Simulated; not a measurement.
# C₆H₁₅B: energies up the ladder, part 2 of 3

The task, for C₆H₁₅B: energies up the ladder.

Gaussian bases. Earlier steps stand in the parts before.

### 3 Relaxation, PBE0-D4/def2-TZVP

Contents of input.yaml:

```yaml
crystal:
  periodic: [false, false, false]
  atoms:
    - { symbol: C, position_ang: [-2.41991411, -1.09071899, -0.42918648] }
    - { symbol: C, position_ang: [-1.57350038, 0.14260823, -0.10281949] }
    - { symbol: B, position_ang: [-9.48e-06, 0.00068308, -0.00206741] }
    - { symbol: C, position_ang: [0.68556113, -1.40395984, -0.25336886] }
    - { symbol: C, position_ang: [2.20763517, -1.52794569, -0.14441837] }
    - { symbol: C, position_ang: [0.88852895, 1.26451328, 0.34339093] }
    - { symbol: C, position_ang: [0.21090233, 2.61463707, 0.59227834] }
    - { symbol: H, position_ang: [-2.28825741, -1.88985704, 0.32985736] }
    - { symbol: H, position_ang: [-3.50471805, -0.86203894, -0.47561402] }
    - { symbol: H, position_ang: [-2.1386441, -1.53371675, -1.40727856] }
    - { symbol: H, position_ang: [-1.91336137, 0.61026463, 0.85319708] }
    - { symbol: H, position_ang: [-1.76821323, 0.95842776, -0.84134592] }
    - { symbol: H, position_ang: [0.18254976, -2.13094489, 0.42975283] }
    - { symbol: H, position_ang: [0.33492899, -1.74896945, -1.25681781] }
    - { symbol: H, position_ang: [2.56952565, -1.25006806, 0.86747001] }
    - { symbol: H, position_ang: [2.56595484, -2.55858383, -0.3460322] }
    - { symbol: H, position_ang: [2.72590604, -0.8573388, -0.86115296] }
    - { symbol: H, position_ang: [1.52488156, 0.97777574, 1.21575023] }
    - { symbol: H, position_ang: [1.64398989, 1.34996459, -0.47566672] }
    - { symbol: H, position_ang: [0.93898175, 3.4203472, 0.82028575] }
    - { symbol: H, position_ang: [-0.37670032, 2.94698195, -0.28879131] }
    - { symbol: H, position_ang: [-0.4976876, 2.56582876, 1.44527758] }
basis:
  gaussian: { orbitals: def2-TZVP }
hamiltonian:
  xc: pbe0
  dispersion: d4
relax:
  f_tol: 0.004
  max_steps: 150
```

The run is started by

```console
$ dft run input.yaml --threads 8 --pin off --max-ram 22528MiB --backend cpu --events-out ev --progress --plain --runs-dir out
```

Output (excerpt; [...] marks lines left out):

```text
Warning: RAYON_NUM_THREADS=8 ignored (pool sized by the plan → 8); use --threads N
[...]
Functional definition: PBE0
[...]
1909 factors; their error is unknown
[...]
mean field -7137.11870353 eV, -262.2842746420 hartree, gradient 4.9e-6 eV, S^2 0.000000; 0 other end points of the search recorded, 0 dependent functions left out
[...]
reference -7137.11874593 eV, -262.2842762001 hartree; 28, 28 occupied and 279, 279 virtual orbitals, 1909 factors
[...]
Atom 17 at     1.507940     0.978461     1.207994 Å, force    -0.000732     0.000132    -0.000645 eV/Å
Atom 18 at     1.629701     1.345926    -0.465391 Å, force    -0.000206     0.000383     0.001228 eV/Å
Atom 19 at     0.929536     3.381589     0.810848 Å, force    -0.000477    -0.000368    -0.000112 eV/Å
Atom 20 at    -0.366852     2.916215    -0.285917 Å, force     0.000617    -0.000297     0.000815 eV/Å
Atom 21 at    -0.489871     2.541190     1.426303 Å, force     0.000625     0.000081    -0.001004 eV/Å
Dipole moment:     0.000112     0.000310    -0.001440 e Å
```

Wall time 29 s (8 threads of Arm Neoverse V1, shared host); peak memory 1.2 GiB.

Relaxation path:

```csv
step,energy from step 1 (eV),largest force component (eV/Å)
1,0.0000,0.5342
2,-0.0731,0.1486
3,-0.0794,0.0096
4,-0.0794,0.0056
5,-0.0794,0.0024
```

Step 1 is the start.

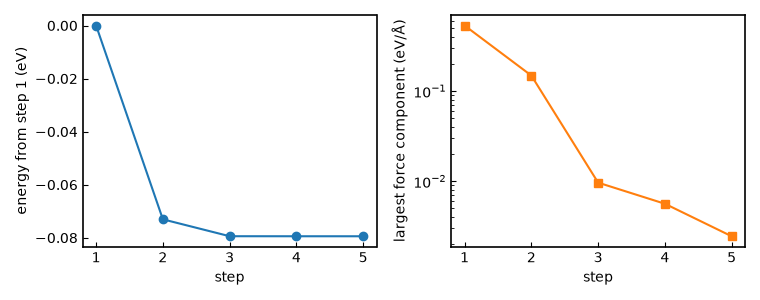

Energy and largest force along the relaxation.

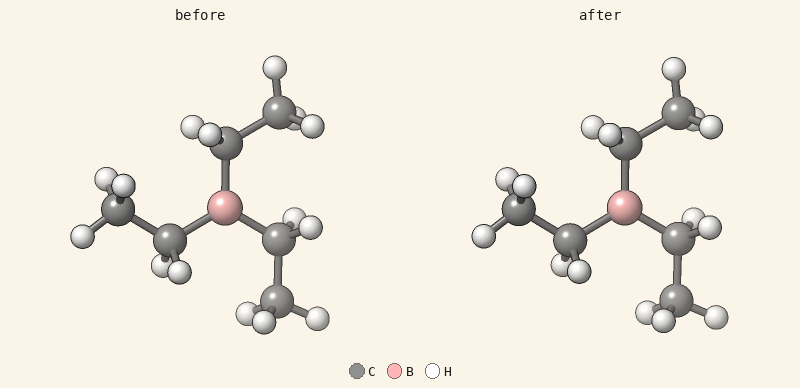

The structure before (left) and after (right) the relaxation, drawn at the same scale.

Before: Bond lengths (14 of 21 bonds, heavy atoms first): C1–C2 1.531 Å, C2–B3 1.583 Å, B3–C4 1.583 Å, C4–C5 1.531 Å, B3–C6 1.583 Å, C6–C7 1.531 Å, C1–H8 1.110 Å, C1–H9 1.110 Å, C1–H10 1.110 Å, C2–H11 1.117 Å, C2–H12 1.118 Å, C4–H13 1.117 Å, C4–H14 1.118 Å, C5–H15 1.110 Å. Angles (14 of 39 angles, heavy atoms first): C1–C2–B3 119.4°, C2–B3–C4 120.0°, C2–B3–C6 120.0°, C4–B3–C6 120.0°, B3–C4–C5 119.4°, B3–C6–C7 119.4°, C1–C2–H11 110.6°, C1–C2–H12 110.5°, B3–C2–H11 106.6°, B3–C2–H12 106.3°, C2–C1–H8 111.6°, C2–C1–H9 112.5°, C2–C1–H10 111.7°, B3–C4–H13 106.6°.

After: Bond lengths (14 of 21 bonds, heavy atoms first): C1–C2 1.522 Å, C2–B3 1.572 Å, B3–C4 1.572 Å, C4–C5 1.522 Å, B3–C6 1.572 Å, C6–C7 1.522 Å, C1–H8 1.093 Å, C1–H9 1.093 Å, C1–H10 1.093 Å, C2–H11 1.101 Å, C2–H12 1.101 Å, C4–H13 1.101 Å, C4–H14 1.101 Å, C5–H15 1.093 Å. Angles (14 of 39 angles, heavy atoms first): C1–C2–B3 119.0°, C2–B3–C4 120.0°, C2–B3–C6 120.0°, C4–B3–C6 120.0°, B3–C4–C5 119.0°, B3–C6–C7 119.0°, C1–C2–H11 110.2°, C1–C2–H12 110.1°, B3–C2–H11 107.0°, B3–C2–H12 106.8°, C2–C1–H8 111.5°, C2–C1–H9 112.0°, C2–C1–H10 111.6°, B3–C4–H13 107.0°.

### 4 Relaxation, PBE0-D4/def2-SVP

Contents of input.yaml:

```yaml
crystal:
  periodic: [false, false, false]
  atoms:
    - { symbol: C, position_ang: [-2.39820451, -1.08223279, -0.42670837] }
    - { symbol: C, position_ang: [-1.56225349, 0.14680547, -0.09996445] }
    - { symbol: B, position_ang: [-3.236e-05, 0.00053931, -0.00157426] }
    - { symbol: C, position_ang: [0.67580318, -1.39673384, -0.25161682] }
    - { symbol: C, position_ang: [2.18936313, -1.51327142, -0.14392083] }
    - { symbol: C, position_ang: [0.88686363, 1.25241568, 0.34166092] }
    - { symbol: C, position_ang: [0.20769114, 2.59222031, 0.5859829] }
    - { symbol: H, position_ang: [-2.26645687, -1.86778022, 0.32222708] }
    - { symbol: H, position_ang: [-3.46560993, -0.85100789, -0.4702926] }
    - { symbol: H, position_ang: [-2.11931959, -1.51252677, -1.3922974] }
    - { symbol: H, position_ang: [-1.90321174, 0.59718686, 0.84461078] }
    - { symbol: H, position_ang: [-1.76088161, 0.94527793, -0.83132695] }
    - { symbol: H, position_ang: [0.19097351, -2.11445147, 0.4274634] }
    - { symbol: H, position_ang: [0.3391661, -1.7394619, -1.24212315] }
    - { symbol: H, position_ang: [2.543077, -1.23864872, 0.85348198] }
    - { symbol: H, position_ang: [2.53629471, -2.53056454, -0.34261685] }
    - { symbol: H, position_ang: [2.69462507, -0.85325737, -0.8541218] }
    - { symbol: H, position_ang: [1.50793955, 0.97846107, 1.20799406] }
    - { symbol: H, position_ang: [1.62970055, 1.34592637, -0.46539118] }
    - { symbol: H, position_ang: [0.92953551, 3.38158855, 0.81084772] }
    - { symbol: H, position_ang: [-0.3668517, 2.91621549, -0.28591704] }
    - { symbol: H, position_ang: [-0.48987125, 2.5411899, 1.42630287] }
basis:
  gaussian: { orbitals: def2-SVP }
hamiltonian:
  xc: pbe0
  dispersion: d4
relax:
  f_tol: 0.004
  max_steps: 80
```

The run is started by

```console
$ dft run input.yaml --threads 8 --pin off --max-ram 22528MiB --backend cpu --events-out ev --progress --plain --runs-dir out
```

Output:

```text
Warning: RAYON_NUM_THREADS=8 ignored (pool sized by the plan → 8); use --threads N
[... 3 set-up lines as earlier in the session ...]
  parameter a = 0.25
[... 2 set-up lines as earlier in the session ...]
  exchange = (1 - a)*pbe_x(kappa = kappa, mu = beta*pi^2/3) + a*exact_x
[... 1 set-up line as earlier in the session ...]
1988 factors; integrals over basis functions are off by at most 3.1e-4 eV
mean field evaluation 1: about -7115.9185 eV, gradient 7.4e1 eV
mean field evaluation 2: about -7113.0998 eV, gradient 8.0e1 eV
mean field evaluation 4: about -7129.6461 eV, gradient 1.3e0 eV
mean field evaluation 8: about -7129.7054 eV, gradient 4.1e-2 eV
mean field -7129.70542085 eV, -262.0118415283 hartree, gradient 3.2e-5 eV, S^2 0.000000; 0 other end points of the search recorded, 0 dependent functions left out
the calculation of the forces begins
reference -7129.70545318 eV, -262.0118427165 hartree; 28, 28 occupied and 145, 145 virtual orbitals, 1988 factors
relax step   1: F+E_penalty+E_count = -7130.09398408 eV  Δ(F+E_penalty+E_count) = +0.000e0 eV  max|allowed force component| = 2.832e-1 eV/Å  Δτ_max = 0.0000 Å  (24 SCF iters, accepted)
these checks for a lower state are left out or cut short: starts, cluster_reference, orbital_swaps, neighbouring_geometries, increment
1988 factors; integrals over basis functions are off by at most 3.2e-4 eV
mean field evaluation 16: about -7129.6692 eV, gradient 1.6e-3 eV
mean field -7129.72431241 eV, -262.0125357804 hartree, gradient 1.1e-5 eV, S^2 0.000000; 0 other end points of the search recorded, 0 dependent functions left out
the calculation of the forces begins
reference -7129.72434478 eV, -262.0125369700 hartree; 28, 28 occupied and 145, 145 virtual orbitals, 1988 factors
relax step   2: F+E_penalty+E_count = -7130.11184060 eV  Δ(F+E_penalty+E_count) = -1.786e-2 eV  max|allowed force component| = 1.101e-1 eV/Å  Δτ_max = 0.0137 Å  (28 SCF iters, accepted)
these checks for a lower state are left out or cut short: starts, cluster_reference, orbital_swaps, neighbouring_geometries, increment
1988 factors; integrals over basis functions are off by at most 3.3e-4 eV
mean field -7129.72622860 eV, -262.0126061991 hartree, gradient 6.3e-6 eV, S^2 0.000000; 0 other end points of the search recorded, 0 dependent functions left out
the calculation of the forces begins
reference -7129.72626098 eV, -262.0126073890 hartree; 28, 28 occupied and 145, 145 virtual orbitals, 1988 factors
relax step   3: F+E_penalty+E_count = -7130.11339009 eV  Δ(F+E_penalty+E_count) = -1.549e-3 eV  max|allowed force component| = 2.146e-2 eV/Å  Δτ_max = 0.0048 Å  (22 SCF iters, accepted)
these checks for a lower state are left out or cut short: starts, cluster_reference, orbital_swaps, neighbouring_geometries, increment
1988 factors; integrals over basis functions are off by at most 3.3e-4 eV
mean field -7129.72623533 eV, -262.0126064463 hartree, gradient 3.9e-5 eV, S^2 0.000000; 0 other end points of the search recorded, 0 dependent functions left out
the calculation of the forces begins
reference -7129.72626770 eV, -262.0126076360 hartree; 28, 28 occupied and 145, 145 virtual orbitals, 1988 factors
relax step   4: F+E_penalty+E_count = -7130.11340918 eV  Δ(F+E_penalty+E_count) = -1.909e-5 eV  max|allowed force component| = 7.118e-3 eV/Å  Δτ_max = 0.0008 Å  (18 SCF iters, accepted)
these checks for a lower state are left out or cut short: starts, cluster_reference, orbital_swaps, neighbouring_geometries, increment
1988 factors; integrals over basis functions are off by at most 3.3e-4 eV
mean field evaluation 32: about -7129.6708 eV, gradient 2.0e-1 eV
mean field -7129.72622640 eV, -262.0126061182 hartree, gradient 6.2e-5 eV, S^2 0.000000; 0 other end points of the search recorded, 0 dependent functions left out
the calculation of the forces begins
reference -7129.72625877 eV, -262.0126073078 hartree; 28, 28 occupied and 145, 145 virtual orbitals, 1988 factors
relax step   5: F+E_penalty+E_count = -7130.11341578 eV  Δ(F+E_penalty+E_count) = -6.596e-6 eV  max|allowed force component| = 1.684e-3 eV/Å  Δτ_max = 0.0019 Å  (18 SCF iters, accepted)
1988 factors; integrals over basis functions are off by at most 3.3e-4 eV
mean field -7129.72622640 eV, -262.0126061182 hartree, gradient 6.2e-5 eV, S^2 0.000000; 1 other end points of the search recorded, 0 dependent functions left out
the calculation of the forces begins
reference -7129.72625877 eV, -262.0126073078 hartree; 28, 28 occupied and 145, 145 virtual orbitals, 1988 factors
Total energy: -7130.11344815 eV, -262.0268362550 hartree
Atom 0 at    -2.406598    -1.084343    -0.429434 Å, force    -0.000294     0.000244    -0.000795 eV/Å
Atom 1 at    -1.568503     0.143209    -0.100039 Å, force     0.000054    -0.000620     0.001415 eV/Å
Atom 2 at    -0.000043     0.000384    -0.000994 Å, force    -0.000308    -0.000241    -0.000829 eV/Å
Atom 3 at     0.681845    -1.400669    -0.250759 Å, force     0.000429     0.000234     0.001684 eV/Å
Atom 4 at     2.196049    -1.518942    -0.146201 Å, force     0.000161    -0.000322    -0.000911 eV/Å
Atom 5 at     0.886840     1.259113     0.344347 Å, force    -0.000323     0.000016     0.001533 eV/Å
Atom 6 at     0.209733     2.600993     0.586484 Å, force     0.000213     0.000404    -0.000727 eV/Å
Atom 7 at    -2.274159    -1.880250     0.320788 Å, force     0.000513     0.000429     0.000004 eV/Å
Atom 8 at    -3.483200    -0.856002    -0.472336 Å, force    -0.000190     0.000000     0.000020 eV/Å
Atom 9 at    -2.128347    -1.517285    -1.403559 Å, force     0.000011     0.000070    -0.000263 eV/Å
Atom 10 at    -1.903913     0.597919     0.853642 Å, force    -0.000180     0.000053     0.000092 eV/Å
Atom 11 at    -1.762682     0.953471    -0.831394 Å, force     0.000018    -0.000048    -0.000205 eV/Å
Atom 12 at     0.188066    -2.117611     0.435505 Å, force     0.000017    -0.000103     0.000039 eV/Å
Atom 13 at     0.333395    -1.744689    -1.245410 Å, force     0.000092     0.000169    -0.000136 eV/Å
Atom 14 at     2.557462    -1.239445     0.856345 Å, force    -0.000575     0.000239    -0.000107 eV/Å
Atom 15 at     2.549748    -2.543117    -0.343734 Å, force     0.000156    -0.000170     0.000012 eV/Å
Atom 16 at     2.706266    -0.856254    -0.863351 Å, force     0.000061     0.000025    -0.000282 eV/Å
Atom 17 at     1.509530     0.975352     1.216423 Å, force     0.000024     0.000026     0.000031 eV/Å
Atom 18 at     1.637774     1.343950    -0.466825 Å, force    -0.000186    -0.000018    -0.000147 eV/Å
Atom 19 at     0.933556     3.398929     0.815468 Å, force     0.000118     0.000123     0.000072 eV/Å
Atom 20 at    -0.367352     2.929837    -0.292498 Å, force     0.000050     0.000085    -0.000256 eV/Å
Atom 21 at    -0.497126     2.553341     1.430234 Å, force     0.000139    -0.000596    -0.000245 eV/Å
Dipole moment:     0.000084     0.000229    -0.001013 e Å
```

It took 13 s on 8 threads of Arm Neoverse V1, shared host; peak memory 0.6 GiB.

The steps of the relaxation:

| step | E - E(step 1) (eV) | largest force component (eV/Å) |
| --- | --- | --- |
| 1 | 0.0000 | 0.2832 |
| 2 | -0.0179 | 0.1101 |
| 3 | -0.0194 | 0.0215 |
| 4 | -0.0194 | 0.0071 |
| 5 | -0.0194 | 0.0017 |

Step 1 is the start.

Before: Bond lengths (14 of 21 bonds, heavy atoms first): C1–C2 1.522 Å, C2–B3 1.572 Å, B3–C4 1.572 Å, C4–C5 1.522 Å, B3–C6 1.572 Å, C6–C7 1.522 Å, C1–H8 1.093 Å, C1–H9 1.093 Å, C1–H10 1.093 Å, C2–H11 1.101 Å, C2–H12 1.101 Å, C4–H13 1.101 Å, C4–H14 1.101 Å, C5–H15 1.093 Å. Angles (14 of 39 angles, heavy atoms first): C1–C2–B3 119.0°, C2–B3–C4 120.0°, C2–B3–C6 120.0°, C4–B3–C6 120.0°, B3–C4–C5 119.0°, B3–C6–C7 119.0°, C1–C2–H11 110.2°, C1–C2–H12 110.1°, B3–C2–H11 107.0°, B3–C2–H12 106.8°, C2–C1–H8 111.5°, C2–C1–H9 112.0°, C2–C1–H10 111.6°, B3–C4–H13 107.0°.

After: Bond lengths (14 of 21 bonds, heavy atoms first): C1–C2 1.522 Å, C2–B3 1.578 Å, B3–C4 1.578 Å, C4–C5 1.522 Å, B3–C6 1.578 Å, C6–C7 1.522 Å, C1–H8 1.102 Å, C1–H9 1.101 Å, C1–H10 1.102 Å, C2–H11 1.108 Å, C2–H12 1.109 Å, C4–H13 1.109 Å, C4–H14 1.109 Å, C5–H15 1.102 Å. Angles (14 of 39 angles, heavy atoms first): C1–C2–B3 119.2°, C2–B3–C4 120.0°, C2–B3–C6 120.0°, C4–B3–C6 120.0°, B3–C4–C5 119.2°, B3–C6–C7 119.2°, C1–C2–H11 110.5°, C1–C2–H12 110.5°, B3–C2–H11 106.5°, B3–C2–H12 106.4°, C2–C1–H8 111.7°, C2–C1–H9 112.3°, C2–C1–H10 111.7°, B3–C4–H13 106.5°.

(Part 2 of 3 ends here.)
